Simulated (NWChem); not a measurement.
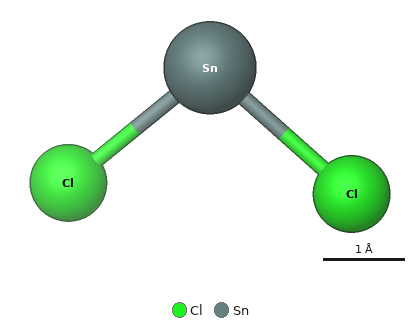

The structure as given in the input (ball-and-stick view, seen at a tilt). Sticks mark near contacts. Bond lengths as drawn: Cl–Sn 2.36 Å.

**SnCl$_{2}$: polarizability calculation**

The run: polarizability calculation of SnCl$_{2}$, SMILES [Cl][Sn][Cl]. Method and program: PBE0/def2-SVP, RKS, core potentials def2-SVP (NWChem 7.3.0).

The geometry comes from this level: PBE0-D4/def2-TZVP.

Input:
```
start m1
title "Cl2Sn"
memory stack 880 mb heap 220 mb global 1100 mb

geometry noautosym nocenter noautoz
 Cl    1.154200    1.220700    0.756000
 Sn   -0.796900    0.518900   -0.376600
 Cl   -0.368200   -1.804500   -0.392600
end

basis spherical bse
 * library def2-SVP
end

ecp bse
 Sn library def2-SVP
end

dft
 xc pbe0
 grid fine
 convergence energy 1e-08
 iterations 100
 mulliken
 noprint "final vectors analysis"
end

property
 response 1 0
end

task dft property
```

Run on 1 thread of Intel Xeon (Emerald Rapids), 16 GiB of memory available, shared host.

Run as:
```bash
nwchem m1.nw > m1.out
```

The program's output:
```
Northwest Computational Chemistry Package (NWChem) 7.3.0
             --------------------------------------------------------

           Job information
           ---------------

    nwchem branch   = 7.3.0
    use scalapack   = T
    input           = m1.nw
    prefix          = m1.
    data base       = ./m1.db
    status          = startup
    nproc           =        1

           Memory information
           ------------------

    heap     =     28835838 doubles =      220.0 Mbytes
    stack    =    115343355 doubles =      880.0 Mbytes
    global   =    144179200 doubles =     1100.0 Mbytes (distinct from heap & stack)
    total    =    288358393 doubles =     2200.0 Mbytes
    verify   = yes
    hardfail = no

           Directory information
           ---------------------

  0 permanent = .
  0 scratch   = .

                                NWChem Input Module
                                -------------------

                                       Cl2Sn
                                       -----

 Scaling coordinates for geometry "geometry" by  1.889725989
 (inverse scale =  0.529177249)

                             Geometry "geometry" -> ""
                             -------------------------

 Output coordinates in angstroms (scale by  1.889725989 to convert to a.u.)

  No.       Tag          Charge          X              Y              Z
 ---- ---------------- ---------- -------------- -------------- --------------
    1 Cl                  17.0000     1.15420000     1.22070000     0.75600000
    2 Sn                  50.0000    -0.79690000     0.51890000    -0.37660000
    3 Cl                  17.0000    -0.36820000    -1.80450000    -0.39260000

      Atomic Mass
      -----------

      Cl                34.968850
      Sn               117.901800

 Effective nuclear repulsion energy (a.u.)     423.5223823083

            Nuclear Dipole moment (a.u.)
            ----------------------------
        X                 Y               Z
 ---------------- ---------------- ----------------
   -50.0456133556    30.2741662274   -23.9091911527

            XYZ format geometry
            -------------------
     3
 geometry
 Cl                    1.15420000     1.22070000     0.75600000
 Sn                   -0.79690000     0.51890000    -0.37660000
 Cl                   -0.36820000    -1.80450000    -0.39260000

 ==============================================================================
                                internuclear distances
 ------------------------------------------------------------------------------
       center one      |      center two      | atomic units |  angstroms
 ------------------------------------------------------------------------------
    2 Sn               |   1 Cl               |     4.46475  |     2.36265
    3 Cl               |   2 Sn               |     4.46481  |     2.36267
 ------------------------------------------------------------------------------
                         number of included internuclear distances:          2
 ==============================================================================

 ==============================================================================
                                 internuclear angles
 ------------------------------------------------------------------------------
        center 1       |       center 2       |       center 3       |  degrees
 ------------------------------------------------------------------------------
    1 Cl               |   2 Sn               |   3 Cl               |    98.37
 ------------------------------------------------------------------------------
                            number of included internuclear angles:          1
 ==============================================================================

 Summary of "ao basis" -> "" (spherical)
 ------------------------------------------------------------------------------
       Tag                 Description            Shells   Functions and Types
 ---------------- ------------------------------  ------  ---------------------
 *                          def2-SVP                  on all atoms

                 ECP       "ecp basis" -> "" (cartesian)
                -----
  [basis functions not shown]

                              NWChem Property Module
                              ----------------------

                                       Cl2Sn

                                 NWChem DFT Module
                                 -----------------

                                       Cl2Sn

                      Basis "ao basis" -> "ao basis" (spherical)
                      -----
  [basis functions not shown]

 Summary of "ao basis" -> "ao basis" (spherical)
 ------------------------------------------------------------------------------
       Tag                 Description            Shells   Functions and Types
 ---------------- ------------------------------  ------  ---------------------
 Cl                         def2-SVP                 8       18   4s3p1d
 Sn                         def2-SVP                10       26   4s4p2d

 Summary of "ao basis" -> "ao basis" (spherical)
 ------------------------------------------------------------------------------
       Tag                 Description            Shells   Functions and Types
 ---------------- ------------------------------  ------  ---------------------
 Cl                         def2-SVP                 8       18   4s3p1d
 Sn                         def2-SVP                10       26   4s4p2d

  Caching 1-el integrals
  itol2e modified to match energy
  convergence criterion.
  tol_rho modified to match energy
  convergence criterion.

            General Information
            -------------------
          SCF calculation type: DFT
          Wavefunction type:  closed shell.
          No. of atoms     :     3
          No. of electrons :    56
           Alpha electrons :    28
            Beta electrons :    28
          Charge           :     0
          Spin multiplicity:     1
          Use of symmetry is: off; symmetry adaption is: off
          Maximum number of iterations: 100
          AO basis - number of functions:    62
                     number of shells:    26
          Convergence on energy requested:  1.00D-08
          Convergence on density requested:  1.00D-05
          Convergence on gradient requested:  5.00D-04

              XC Information
              --------------
                         PBE0 Method XC Functional
                     Hartree-Fock (Exact) Exchange  0.250
          PerdewBurkeErnzerhof Exchange Functional  0.750
            Perdew 1991 LDA Correlation Functional  1.000 local
           PerdewBurkeErnz. Correlation Functional  1.000 non-local

             Grid Information
             ----------------
          Grid used for XC integration:  fine
          Radial quadrature: Mura-Knowles
          Angular quadrature: Lebedev.
          Tag              B.-S. Rad. Rad. Pts. Rad. Cut. Ang. Pts.
          ---              ---------- --------- --------- ---------
          Cl                  1.00      123          10.0       770
          Sn                  1.45      141           8.0       974
          Grid pruning is: on
          Number of quadrature shells:   387
          Spatial weights used:  Erf1

          Convergence Information
          -----------------------
          Convergence aids based upon iterative change in
          total energy or number of iterations.
          Levelshifting, if invoked, occurs when the
          HOMO/LUMO gap drops below (HL_TOL):  1.00D-02
          DIIS, if invoked, will attempt to extrapolate
          using up to (NFOCK): 10 stored Fock matrices.

                    Damping( 0%)  Levelshifting(0.5)       DIIS
                  --------------- ------------------- ---------------
          dE  on:    start            ASAP                start
          dE off:    2 iters        100 iters           100 iters

      Screening Tolerance Information
      -------------------------------
          Density screening/tol_rho:  1.00D-11
          AO Gaussian exp screening on grid/accAOfunc:  18
          CD Gaussian exp screening on grid/accCDfunc:  20
          XC Gaussian exp screening on grid/accXCfunc:  20
          Schwarz screening/accCoul:  1.00D-09

      Superposition of Atomic Density Guess
      -------------------------------------

 Sum of atomic energies:       -1167.74278141

      Non-variational initial energy
      ------------------------------

 Total energy =   -1132.093586
 1-e energy   =   -2065.858681
 2-e energy   =     723.467105
 HOMO         =      -0.292531
 LUMO         =      -0.046075

   Time after variat. SCF:      0.3

     ---------------------------------------------
      Total Density - Mulliken Population Analysis
     ---------------------------------------------

    Atom       Charge   Shell Charges
 -----------   ------   -------------------------------------------------------
    1 Cl  17    17.61   2.00  1.99  1.24  0.73  5.94  2.20  3.50  0.01
    2 Sn  22    20.79   0.43  1.60  1.22  0.66  2.71  3.28  0.50  0.30  9.77  0.32
    3 Cl  17    17.61   2.00  1.99  1.24  0.73  5.94  2.20  3.50  0.01
   Time prior to 1st pass:      0.3

 Grid_pts file          = ./m1.gridpts.0
 Record size in doubles =  12289        No. of grid_pts per rec  =   3070
 Max. records in memory =    136        Max. recs in file   = *********

           Memory utilization after 1st SCF pass:
           Heap Space remaining (MW):        0.00                  12
          Stack Space remaining (MW):      115.34           115342884

   convergence    iter        energy       DeltaE   RMS-Dens  Diis-err    time
 ---------------- ----- ----------------- --------- --------- ---------  ------
 d= 0,ls=0.0,diis     1  -1134.1553359912 -1.34D+03  2.59D-02  3.74D-01     1.1
 d= 0,ls=0.0,diis     2  -1134.0960773093  5.93D-02  1.38D-02  7.19D-01     1.8
 d= 0,ls=0.0,diis     3  -1134.2201285652 -1.24D-01  1.32D-03  7.34D-03     2.5
 d= 0,ls=0.0,diis     4  -1134.2210889879 -9.60D-04  2.72D-04  3.51D-04     3.1
 d= 0,ls=0.0,diis     5  -1134.2211353944 -4.64D-05  6.89D-05  1.40D-05     3.9
  Resetting Diis
 d= 0,ls=0.0,diis     6  -1134.2211374875 -2.09D-06  1.17D-05  4.09D-07     4.6
 d= 0,ls=0.0,diis     7  -1134.2211375552 -6.77D-08  2.69D-06  9.24D-09     5.3
 d= 0,ls=0.0,diis     8  -1134.2211375565 -1.29D-09  1.03D-06  3.85D-09     6.0

         Total DFT energy =    -1134.221137556490
      One electron energy =    -2067.124501602627
           Coulomb energy =      796.936021153705
    Exchange-Corr. energy =      -74.330646938316
 Nuclear repulsion energy =      210.297989830747

 Numeric. integr. density =       56.000000063103

     Total iterative time =      5.7s

     ---------------------------------------------
      Total Density - Mulliken Population Analysis
     ---------------------------------------------

    Atom       Charge   Shell Charges
 -----------   ------   -------------------------------------------------------
    1 Cl  17    17.32   2.00  1.99  1.25  0.72  5.93  2.11  3.30  0.01
    2 Sn  22    21.36   0.44  1.60  1.43  0.42  2.73  3.27  0.90  0.41  9.73  0.44
    3 Cl  17    17.32   2.00  1.99  1.25  0.72  5.93  2.11  3.30  0.01

     -------------------------------------------
      Total Density - Lowdin Population Analysis
     -------------------------------------------

    Atom       Charge   Shell Charges
 -----------   ------   -------------------------------------------------------
    1 Cl  17    17.13   2.00  1.96  1.06  0.82  5.82  2.25  3.21  0.01
    2 Sn  22    21.74   0.80  1.19  1.12  0.73  2.81  3.01  1.02  0.73  9.47  0.86
    3 Cl  17    17.13   2.00  1.96  1.06  0.82  5.82  2.25  3.21  0.01

 center of mass
 --------------
 x =  -0.66871396 y =   0.41010331 z =  -0.31885325

 moments of inertia (a.u.)
 ------------------
         805.713627368907        -136.322240546339        -213.321616717871
        -136.322240546339         497.902994691691        -145.994450756147
        -213.321616717871        -145.994450756147        1041.144478945406

     Multipole analysis of the density
     ---------------------------------

     L   x y z        total         alpha         beta         nuclear
     -   - - -        -----         -----         ----         -------
     0   0 0 0     -0.000000    -28.000000    -28.000000     56.000000

     1   1 0 0     -0.947996      3.465892      3.465892     -7.879779
     1   0 1 0      0.646023     -1.085968     -1.085968      2.817959
     1   0 0 1     -0.444793      1.768808      1.768808     -3.982409

     2   2 0 0    -35.831086    -87.413494    -87.413494    138.995902
     2   1 1 0     -1.994050    -47.688118    -47.688118     93.382186
     2   1 0 1     -1.211371    -43.268646    -43.268646     85.325920
     2   0 2 0    -39.202156   -174.248245   -174.248245    309.294334
     2   0 1 1     -1.638278    -42.659229    -42.659229     83.680179
     2   0 0 2    -34.820776    -45.008661    -45.008661     55.196546

 *** CALLING NEW AORESP DRIVER FOR CLOSED AND OPEN SHELLS ***
 Entering AOResponse driver routine

          ****************
          *** RESPONSE ***
          ****************

          -----------------------------------------------
          Solving response equations for perturbing field
          -----------------------------------------------

 number of frequencies:     1
 frequency in a.u.:  0.0000000E+00
 Perturbing field: electric
 Using El. Dipole Length Gauge

 Setting up CPKS with frequency omega =      0.00000000 a.u.

 STATIC response

                                NWChem CPHF Module
                                ------------------

  scftype          =     RHF
  nclosed          =       28
  nopen            =        0
  variables        =      952
  # of vectors     =        3
  tolerance        = 0.10D-03
  level shift      = 0.00D+00
  max iterations   =       50
  max subspace     =       30

 SCF residual:    1.9990758836669533E-005

Iterative solution of linear equations
  No. of variables      952
  No. of equations        3
  Maximum subspace       30
        Iterations       50
       Convergence  1.0D-04
        Start time      6.8

   iter   nsub   residual    time
   ----  ------  --------  ---------
     1      3    4.54D+00       8.4
     2      6    1.00D+00      10.1
     3      9    1.82D-01      11.8
     4     12    4.23D-02      13.4
     5     15    6.22D-03      15.1
     6     18    2.51D-03      16.7
     7     21    1.69D-04      18.4
     8     24    3.47D-05      20.1

 Electric Dipole Response Matrix (nonzero elements):

              1        2        3
    1   52.5037   3.6785   9.6123
    2    3.6785  63.3286   4.9693
    3    9.6123   4.9693  41.2372

 ------------------------------------------
 average:        52.35648 + I       0.00000

 DFT Linear Response polarizability / au
 Frequency  =       0.0000000 / au
 Wavelength = -999999.0000000 / nm
              X              Y              Z
 -----------------------------------------------
 X      52.5036879      3.6784996      9.6122798
 Y       3.6784996     63.3285904      4.9692578
 Z       9.6122798      4.9692578     41.2371512
 -----------------------------------------------
 Eigenvalues =      54.5075333     67.0662164     35.4956798
 Isotropic   =      52.3564765
 Anisotropic =      27.5306182
 -----------------------------------------------

 Magnetic Dipole Response Matrix (nonzero elements):
 Optical rotation tensor Beta

 *** static G'=0. Use GPRIME input with finite omega
 *** or better ORBETA without GPRIME for small or zero freq.

 zero matrix

 ------------------------------------------
 average:         0.00000 + I       0.00000

 Exiting AOResponse driver routine

 Task  times  cpu:       20.1s     wall:       20.1s
 Total times  cpu:       20.1s     wall:       20.1s
```

Key numbers:

- outcome: converged
- total energy: −1134.221138 hartree
- basis functions: 62
- dipole moment: 3.13 D
- wall time: 21 s
- peak memory: 0.12 GiB
